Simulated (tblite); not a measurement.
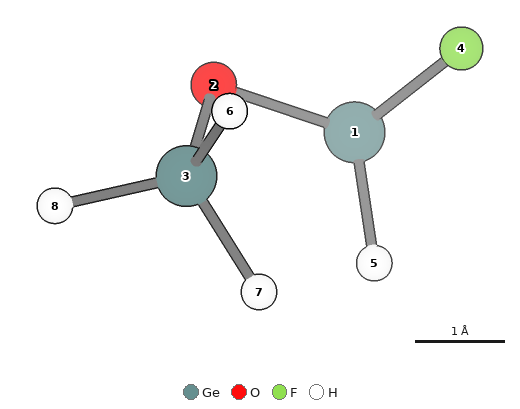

*The input geometry (ball-and-stick view, seen at a tilt; atoms are numbered from 1 in the order of the input). Sticks mark near contacts.*

# Geometry relaxation, with input and output: Ge2H4OF

Ge2H4OF, multiplicity 2, SMILES [F][GeH][O][GeH3], computed with GFN2-xTB geometry optimisation, gas phase (tblite 0.8.0).

### The input
```
{"job": {"kind": "relax", "xc": "GFN2-xTB", "basis": "xTB"}, "charge": 0, "multiplicity": 2}
Ge     1.440225    -1.030979    -0.160431
O      0.137749    -0.485451    -1.259044
Ge    -1.021022     0.382666    -0.200220
F      2.608801     0.278385    -0.079080
H      0.821661    -1.101050     1.295756
H     -0.688329     1.899771    -0.204694
H     -0.854886    -0.142466     1.253023
H     -2.463274     0.160793    -0.665566
```

The first line tells a small driver script what to run in tblite; the rest is the geometry in Å.

Hardware: 1 CPU thread, shared host.

Launched with:
```bash
OMP_NUM_THREADS=1 python <driver script> task.json out
```

### Output
```
step      E/eV     max force
  0    -400.76705    2.087
  1    -400.87535    1.661
  2    -401.08169    0.504
  3    -401.09601    0.420
  4    -401.11919    0.268
  5    -401.12727    0.265
  6    -401.13292    0.228
  7    -401.13549    0.148
  8    -401.13758    0.129
  9    -401.13984    0.180
 10    -401.14257    0.215
 11    -401.14521    0.207
 12    -401.14748    0.172
 13    -401.14932    0.122
 14    -401.15095    0.187
 15    -401.15288    0.207
 16    -401.15508    0.161
 17    -401.15767    0.187
 18    -401.16187    0.266
 19    -401.16922    0.321
 20    -401.17847    0.394
 21    -401.18821    0.312
 22    -401.19427    0.206
 23    -401.19973    0.266
 24    -401.20971    0.344
 25    -401.22400    0.458
 26    -401.24209    0.485
 27    -401.26121    0.462
 28    -401.27926    0.379
 29    -401.29640    0.366
 30    -401.31224    0.306
 31    -401.31797    0.193
 32    -401.31588    0.216
 33    -401.32290    0.159
 34    -401.32533    0.149
 35    -401.34298    0.247
 36    -401.35244    0.238
 37    -401.35992    0.281
 38    -401.36424    0.266
 39    -401.36814    0.167
 40    -401.37382    0.172
 41    -401.37766    0.278
 42    -401.38303    0.314
 43    -401.38772    0.340
 44    -401.39170    0.171
 45    -401.39428    0.102
 46    -401.39534    0.073
 47    -401.39594    0.065
 48    -401.39639    0.060
 49    -401.39691    0.058
 50    -401.39766    0.071
 51    -401.39883    0.084
 52    -401.40016    0.092
 53    -401.40121    0.072
 54    -401.40183    0.072
 55    -401.40232    0.071
 56    -401.40325    0.112
 57    -401.40515    0.169
 58    -401.40828    0.185
 59    -401.41125    0.138
 60    -401.41291    0.112
 61    -401.41376    0.099
 62    -401.41457    0.105
 63    -401.41590    0.139
 64    -401.41742    0.132
 65    -401.41859    0.069
 66    -401.41908    0.041
 67    -401.41921    0.027
 68    -401.41928    0.018
 69    -401.41932    0.017
 70    -401.41936    0.020
 71    -401.41942    0.027
 72    -401.41949    0.029
 73    -401.41954    0.019
 74    -401.41955    0.007
```

### Trajectory as extended XYZ (Å, eV, eV/Å), 13 of the 26 frames kept, from step=0 to step=74
```
8
Properties=species:S:1:pos:R:3:forces:R:3 step=0 energy=-400.76705
Ge    1.4402   -1.0310   -0.1604    0.7780  -1.6560  -1.0040
O     0.1377   -0.4855   -1.2590   -0.7690   0.6730   0.8710
Ge   -1.0210    0.3827   -0.2002   -0.3860   0.6910  -0.1440
F     2.6088    0.2784   -0.0791    0.2390   0.6830   0.1750
H     0.8217   -1.1011    1.2958   -0.0330   0.1770   0.6360
H    -0.6883    1.8998   -0.2047   -0.0470  -0.5750  -0.0630
H    -0.8549   -0.1425    1.2530   -0.1510   0.1290  -0.3550
H    -2.4633    0.1608   -0.6656    0.3690  -0.1230  -0.1170
8
Properties=species:S:1:pos:R:3:forces:R:3 step=6 energy=-401.13292
Ge    1.5402   -1.1667   -0.3194   -0.0880  -0.0140  -0.0320
O     0.0844   -0.4306   -1.1325    0.0090   0.0200  -0.0370
Ge   -1.0684    0.4386   -0.1779    0.0240   0.1410  -0.0960
F     2.5958    0.3022   -0.0588    0.0080  -0.0070  -0.0150
H     0.8312   -1.0826    1.3792    0.0850  -0.0600   0.0530
H    -0.6855    1.8912   -0.2157   -0.0730  -0.0270  -0.0070
H    -0.8772   -0.1186    1.2155   -0.0170  -0.0100   0.2270
H    -2.4397    0.1281   -0.7107    0.0530  -0.0420  -0.0930
8
Properties=species:S:1:pos:R:3:forces:R:3 step=12 energy=-401.14748
Ge    1.5201   -1.1785   -0.3481    0.0260   0.0820   0.0460
O     0.0802   -0.4096   -1.1349    0.0440  -0.0080   0.0540
Ge   -1.0686    0.4507   -0.1644   -0.0410   0.0390   0.0740
F     2.5917    0.2891   -0.0664   -0.0210  -0.0850  -0.0360
H     0.8735   -1.1120    1.4117    0.0460  -0.0550  -0.0250
H    -0.7129    1.9116   -0.2220   -0.0500  -0.0520   0.0170
H    -0.8950   -0.0952    1.2643   -0.0350   0.0830  -0.1460
H    -2.4080    0.1056   -0.7604    0.0310  -0.0040   0.0160
8
Properties=species:S:1:pos:R:3:forces:R:3 step=18 energy=-401.16187
Ge    1.4973   -1.1685   -0.3304    0.0600  -0.1720   0.0840
O     0.0944   -0.3799   -1.0994    0.0090   0.0260  -0.0110
Ge   -1.0873    0.4757   -0.1561   -0.0280  -0.1480   0.0810
F     2.5999    0.2486   -0.0961    0.1190   0.0810   0.0180
H     0.9580   -1.1867    1.4167    0.0680  -0.0300  -0.0970
H    -0.7723    1.9222   -0.2193    0.0430   0.2590  -0.0480
H    -0.9398   -0.0301    1.2639   -0.0780   0.0060   0.0090
H    -2.3693    0.0803   -0.7994   -0.1920  -0.0210  -0.0370
8
Properties=species:S:1:pos:R:3:forces:R:3 step=24 energy=-401.20971
Ge    1.5299   -1.2269   -0.2965   -0.1060   0.2120  -0.1760
O     0.1533   -0.2958   -0.9127   -0.0750  -0.0330   0.1350
Ge   -1.1918    0.5499   -0.1532    0.1500   0.0760  -0.2310
F     2.6986    0.1473   -0.1537    0.1510  -0.0730   0.0790
H     1.2440   -1.4074    1.3742    0.0440   0.0160  -0.0040
H    -0.9254    2.0436   -0.2552   -0.0840  -0.3100  -0.1240
H    -1.1415    0.1389    1.2816   -0.1630  -0.0560   0.2150
H    -2.3863    0.0121   -0.9048    0.0830   0.1680   0.1050
8
Properties=species:S:1:pos:R:3:forces:R:3 step=30 energy=-401.31224
Ge    1.5983   -1.2307   -0.3853   -0.0800   0.0350   0.0270
O     0.1836   -0.1923   -0.5547   -0.0470   0.0460   0.1940
Ge   -1.3123    0.6305   -0.1400   -0.0340  -0.2670   0.1460
F     2.9571   -0.0365   -0.1623   -0.0270   0.0390  -0.0340
H     1.6658   -1.6825    1.2954   -0.0460   0.0230  -0.1170
H    -1.1555    2.0818   -0.4165    0.1580   0.1860  -0.0870
H    -1.5557    0.3634    1.3254    0.0280   0.0000  -0.0850
H    -2.4004    0.0281   -0.9822    0.0480  -0.0640  -0.0440
8
Properties=species:S:1:pos:R:3:forces:R:3 step=36 energy=-401.35244
Ge    1.6018   -1.2064   -0.4067   -0.0540   0.0120  -0.0560
O     0.1757   -0.1688   -0.2920    0.1750  -0.1610   0.0190
Ge   -1.3470    0.6411   -0.1231   -0.1210   0.1420  -0.0540
F     3.0051   -0.0619   -0.1824   -0.0650   0.0650  -0.0310
H     1.7299   -1.7255    1.1807   -0.0410  -0.0130  -0.0060
H    -1.1208    2.0824   -0.5025   -0.0040  -0.1190   0.0660
H    -1.6749    0.4020    1.3201   -0.0620   0.0930   0.0490
H    -2.3888   -0.0014   -1.0142    0.1710  -0.0200   0.0130
8
Properties=species:S:1:pos:R:3:forces:R:3 step=45 energy=-401.39428
Ge    1.5621   -1.2049   -0.4290   -0.0860   0.0450  -0.0290
O     0.1870   -0.1747   -0.0126    0.0080  -0.0660   0.0060
Ge   -1.3357    0.6574   -0.0936    0.0260   0.0570   0.0070
F     2.9339   -0.0321   -0.2809    0.0450   0.0540  -0.0030
H     1.7690   -1.8165    1.0853    0.0280  -0.0330   0.0430
H    -1.1012    2.0745   -0.5307    0.0420  -0.0500  -0.0030
H    -1.8494    0.5596    1.3127   -0.0170  -0.0050  -0.0140
H    -2.1848   -0.1016   -1.0715   -0.0470  -0.0020  -0.0070
8
Properties=species:S:1:pos:R:3:forces:R:3 step=51 energy=-401.39883
Ge    1.5452   -1.1801   -0.4372    0.0740   0.0070   0.0070
O     0.1717   -0.1987    0.0705   -0.0530   0.0040   0.0010
Ge   -1.3340    0.6580   -0.0829    0.0300   0.0540  -0.0570
F     2.9365   -0.0041   -0.3018   -0.0650  -0.0080   0.0040
H     1.7889   -1.8494    1.0561    0.0410  -0.0160   0.0060
H    -1.0599    2.0566   -0.5524    0.0280  -0.0420   0.0160
H    -1.9079    0.5937    1.2967   -0.0060   0.0050   0.0530
H    -2.1595   -0.1144   -1.0692   -0.0500  -0.0030  -0.0300
8
Properties=species:S:1:pos:R:3:forces:R:3 step=57 energy=-401.40515
Ge    1.5723   -1.1801   -0.4365   -0.0440  -0.0510   0.0230
O     0.1385   -0.2582    0.0241    0.0120  -0.0570  -0.0060
Ge   -1.3348    0.6549   -0.0992   -0.0570  -0.0860   0.1340
F     2.8983    0.0554   -0.2857   -0.0020   0.0390   0.0240
H     1.8007   -1.8477    1.0783    0.0350   0.0200  -0.0360
H    -0.9845    2.0390   -0.5429   -0.0240   0.0280  -0.0290
H    -1.8832    0.5832    1.3045    0.0460   0.0420  -0.1040
H    -2.2264   -0.0848   -1.0629    0.0340   0.0650  -0.0060
8
Properties=species:S:1:pos:R:3:forces:R:3 step=63 energy=-401.41590
Ge    1.5774   -1.1783   -0.4314   -0.0420  -0.0020  -0.0090
O     0.0684   -0.4084    0.0737   -0.0200  -0.0340   0.0100
Ge   -1.3221    0.6273   -0.0878    0.0510   0.0600  -0.1150
F     2.7795    0.1843   -0.2750   -0.0200  -0.0180   0.0300
H     1.8792   -1.8706    1.0505    0.0330   0.0260  -0.0030
H    -0.8560    1.9700   -0.5569   -0.0060   0.0250  -0.0050
H    -1.9015    0.6595    1.2892   -0.0050  -0.0370   0.0750
H    -2.2440   -0.0221   -1.0824    0.0090  -0.0200   0.0170
8
Properties=species:S:1:pos:R:3:forces:R:3 step=69 energy=-401.41932
Ge    1.5758   -1.1868   -0.4332   -0.0040  -0.0070   0.0010
O     0.0364   -0.4648    0.0417   -0.0020   0.0170  -0.0050
Ge   -1.3130    0.6283   -0.0986    0.0060  -0.0040   0.0040
F     2.7309    0.2115   -0.2467   -0.0100  -0.0050   0.0070
H     1.8981   -1.8436    1.0580    0.0110   0.0040  -0.0050
H    -0.8243    1.9674   -0.5573    0.0090   0.0020   0.0000
H    -1.8589    0.6436    1.2978   -0.0080  -0.0020  -0.0070
H    -2.2641    0.0061   -1.0821   -0.0030  -0.0050   0.0060
8
Properties=species:S:1:pos:R:3:forces:R:3 step=74 energy=-401.41955
Ge    1.5697   -1.1892   -0.4328    0.0020   0.0070   0.0010
O     0.0363   -0.4611    0.0522   -0.0030   0.0020   0.0000
Ge   -1.3128    0.6306   -0.0979    0.0040  -0.0010  -0.0050
F     2.7237    0.2089   -0.2453   -0.0020  -0.0050  -0.0020
H     1.9136   -1.8473    1.0514    0.0000   0.0010   0.0000
H    -0.8197    1.9674   -0.5598    0.0010  -0.0050   0.0040
H    -1.8696    0.6496    1.2939   -0.0010   0.0010   0.0020
H    -2.2603    0.0028   -1.0818    0.0000   0.0010   0.0000
```

### Summary

| quantity | value |
| --- | --- |
| outcome | converged |
| total energy | −401.4196 eV |
| wall time | 1 s |
| peak memory | 0.18 GiB |

Hardware used: one thread of Arm Neoverse V1. The machine was shared with other jobs.
